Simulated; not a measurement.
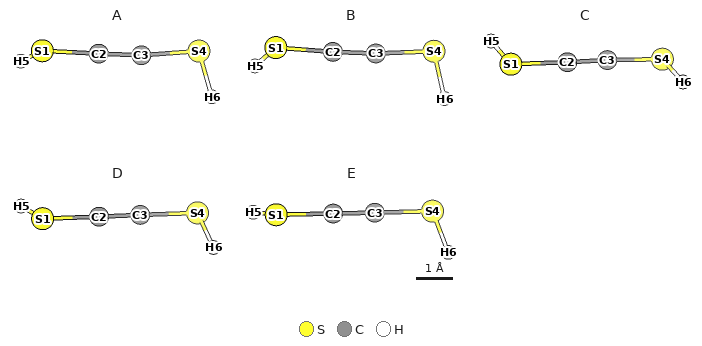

5 geometries from one relaxation of C2H2S2, in shuffled order. The picture is a ball-and-stick view, seen from a free direction.

The run prepares the start of a later molecular dynamics calculation, from a guessed geometry.

Method: RKS BLYP-D4/def2-SVP. (no spin polarisation; force threshold 0.02 eV/Å; at most 40 steps)

Q: Put them in the order of the run, from the start to the converged end.

A: C, D, E, B, A. They are steps 0, 2, 3, 5, 11, at +0.454 eV, +0.181 eV, +0.110 eV, +0.035 eV relative to the last. After 10 accepted moves (11 points after the start) the energy has fallen by 0.454 eV. Largest force component: 3.7 eV/Å at the start, 0.0082 eV/Å at the end. The line search rejected the trial step at point 6 of the run, counted from 0. The atom that moves furthest after the best rigid fit is H6 (0.61 Å). By element the largest moves are H 0.61 Å, S 0.39 Å, C 0.28 Å. Among the contacts that change: S4–H6 1.297 → 1.375 Å, C3–S4 1.627 → 1.690 Å, C2–C3 1.210 → 1.237 Å, S1–C2 1.714 → 1.690 Å. Bond angles that change, for instance: S1–C2–C3 178.8° → 173.0°, C3–S4–H6 103.5° → 98.8°, C2–S1–H5 95.7° → 98.8°.

The BLYP-D4/def2-SVP relaxation behind this (6 atoms in its input) took 39 s of wall time on one thread of Intel Xeon at 2.5 GHz (Skylake/Cascade Lake), with a peak memory of 0.11 GiB. Command: `dft run input.yaml --threads 1 --pin off --max-ram 2048MiB --backend cpu --events-out ev --progress --plain --runs-dir out`. The host was shared with other jobs. The program was a development build.
